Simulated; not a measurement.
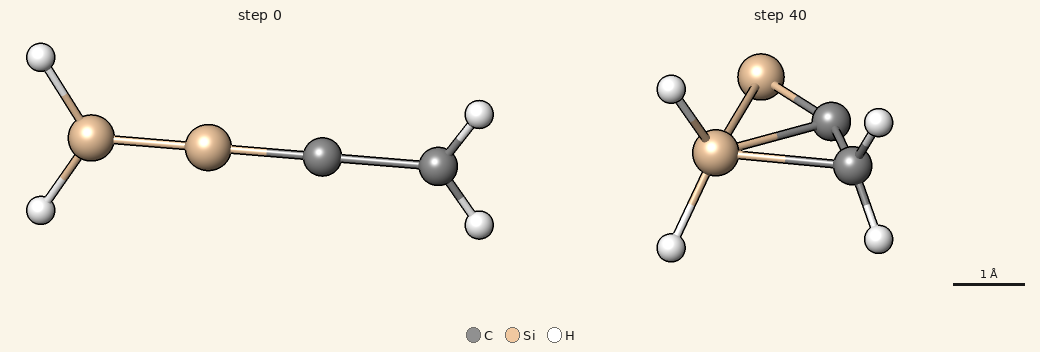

The structure of C₂H₄Si₂ before (left) and after (right) a relaxation, at one scale.

A ball-and-stick model, seen at a tilt.



Computed with an electronic-structure code, RKS PBE-D4/def2-SVP.

Input
```yaml
crystal:
  periodic: [false, false, false]
  atoms:
    - {symbol: C, position_ang: [0.632389, -2.317841, 0.395584]}
    - {symbol: Si, position_ang: [-0.229709, 0.842144, -0.143690]}
    - {symbol: C, position_ang: [0.197538, -0.726668, 0.123848]}
    - {symbol: Si, position_ang: [-0.668556, 2.450198, -0.418296]}
    - {symbol: H, position_ang: [0.042551, 3.252332, -1.349590]}
    - {symbol: H, position_ang: [-1.758154, 3.038635, 0.276626]}
    - {symbol: H, position_ang: [1.436709, -2.802899, -0.095728]}
    - {symbol: H, position_ang: [0.135204, -2.957937, 1.078726]}
basis:
  gaussian: {orbitals: def2-SVP}
hamiltonian: {xc: pbe, dispersion: d4}
relax: {f_tol: 0.03, max_steps: 250}
```

Launched with:
```bash
dft run in.yaml --threads 2 --pin off --events-out ev --progress --plain --max-ram 4352MiB
```

What changed between the two?

The largest moves after the best rigid fit, 2.52 Å, are those of H7 and H8. Largest moves by element: H 2.52 Å, Si 2.28 Å, C 1.50 Å. Near-neighbour distances that change, for instance: C1–Si4 5.009 → 1.988 Å, C3–Si4 3.337 → 1.919 Å, Si2–Si4 1.689 → 2.479 Å, C1–C3 1.672 → 1.432 Å. New bonds form, among them: C1–Si4 (5.01 → 1.99 Å). Among the angles between lasting bonds that change: C3–Si2–Si4 180.0° → 50.5°, C1–C3–Si2 179.9° → 156.7°, Si2–Si4–H5 120.9° → 115.5°. Over 39 accepted moves (40 points after the start) the energy falls by 7.485 eV. Largest force component: 18 eV/Å at the start, 0.014 eV/Å at the end. The line search rejected the trial step at point 16 of the run, counted from 0.

The run behind this (8 atoms in its input) needed 51 s on 2 threads of Arm Neoverse V2. The host was shared, and the program was a development build.
